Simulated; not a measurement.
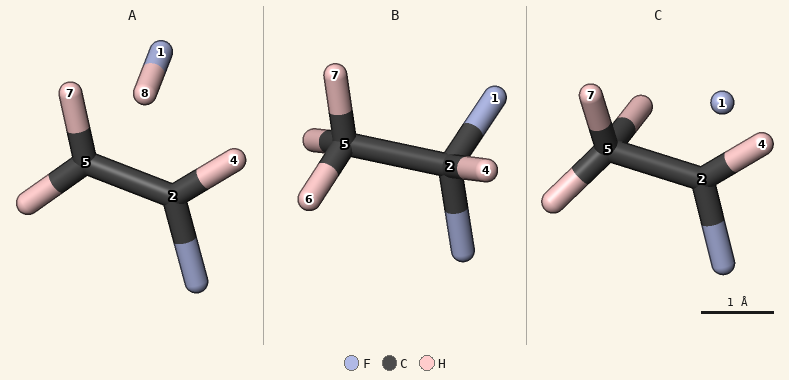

Three geometries of C2H4F2: a saddle point and the two minima that it joins, in shuffled order. The picture is a stick view, seen at a tilt. Sticks join atoms that are closer than about 1.2 times the sum of their covalent radii (a little more with hydrogen).

Stationary points at PBE0-D4/def2-TZVP, single-point energies with CCSD(T)/CBS, RPA@PBE, BHLYP-D4, r2SCAN0-D4, PBE0-D4, r2SCAN-D4 (def2-TZVPP where no basis is named). The energies are electronic, without zero-point or thermal terms, and both ends are the minima reached downhill from the saddle, with any fragments still in contact. CCSD(T)/CBS stands for a frozen-core estimate: MP2 correlation extrapolated from def2-TZVPP and def2-QZVPP, CCSD(T) minus MP2 from the smaller set.

Q: Which frame is the transition state, what reaction does it lead through, and what barrier is to be expected?

A: Frame C is the saddle point. Counted by bonded pieces, B holds C₂H₄F₂ and A holds C₂H₃F + HF. From B over the saddle to A, a bond forms: F–H (2.60 → 1.28 → 0.93 Å). Bonds break: C–F (1.36 → 1.93 → 3.19 Å), C–H (1.09 → 1.32 → 2.14 Å). The saddle has one imaginary mode, 1724i cm⁻¹. With CCSD(T)/CBS the barrier is 68.7 kcal/mol from B and 48.1 kcal/mol from A, and A lies 20.6 kcal/mol above B.

| level | barrier from B (kcal/mol) | barrier from A (kcal/mol) | A less B (kcal/mol) |
| --- | --- | --- | --- |
| CCSD(T)/CBS | 68.7 | 48.1 | 20.6 |
| RPA@PBE | 68.2 | 46.3 | 22.0 |
| BHLYP-D4 | 72.9 | 48.7 | 24.2 |
| r2SCAN0-D4 | 68.5 | 43.0 | 25.6 |
| PBE0-D4 | 65.9 | 41.9 | 24.0 |
| r2SCAN-D4 | 62.6 | 38.7 | 23.9 |

Against CCSD(T)/CBS, r2SCAN0-D4 comes closest on the barrier from B (−0.2 kcal/mol) and r2SCAN-D4 misses most (−6.1 kcal/mol).

Run times: 18 of the runs behind this (inputs of 8 atoms) needed 3.4 s to 2.2 min of wall time each (median 6 s), on 2 threads of Arm Neoverse N1. For example: PBE0-D4/def2-TZVPP (3 runs), 3.4 to 4.1 s each; BHLYP-D4/def2-TZVPP (3 runs), 3.5 to 4.1 s each; r2SCAN-D4/def2-TZVPP (3 runs), 5 to 6 s each; r2SCAN0-D4/def2-TZVPP (3 runs), 6 to 7 s each; PBE0-D4/def2-TZVP vibrational analysis (3 runs), 2.1 to 2.2 min each. Each time covers all that its run computed. The hosts were shared with other jobs. The program was a development build.
